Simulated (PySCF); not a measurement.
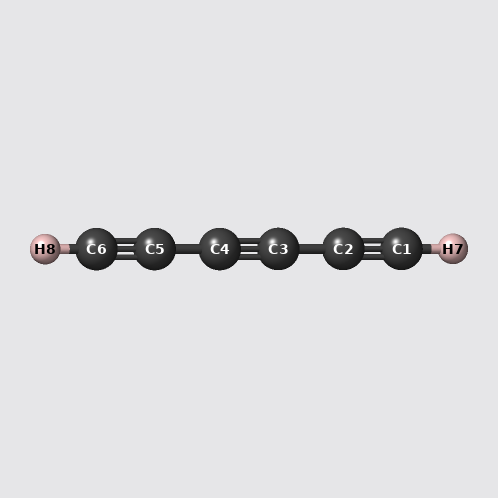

The geometry was computed by an optimisation with PBE0-D3(BJ)/def2-SVP. No frequency run is at hand to confirm it as a minimum. Method: TDDFT PBE0/def2-SVPD, vertical, gas phase, core orbitals frozen in the response (PySCF 2.14.0), and the same with a continuum solvent (IEF-PCM, Bondi radii x 1.2, gas-phase geometry).

How do dipole (D), HOMO–LUMO gap (eV), lowest singlet (eV) change in chloroform (ε = 4.7), dichloromethane (ε = 8.9)?

```json
{"medium": "gas phase", "dipole (D)": "0.00", "HOMO–LUMO gap (eV)": "5.46", "lowest singlet (eV)": "3.73"}
{"medium": "chloroform", "dipole (D)": "0.00", "HOMO–LUMO gap (eV)": "5.49", "lowest singlet (eV)": "3.75"}
{"medium": "dichloromethane", "dipole (D)": "0.00", "HOMO–LUMO gap (eV)": "5.49", "lowest singlet (eV)": "3.75"}
```

Cost: 3 timed runs behind this (TDDFT PBE0/def2-SVPD; inputs of 8 atoms) took 9.9 to 11 s of wall time each, on one thread (processor not recorded).
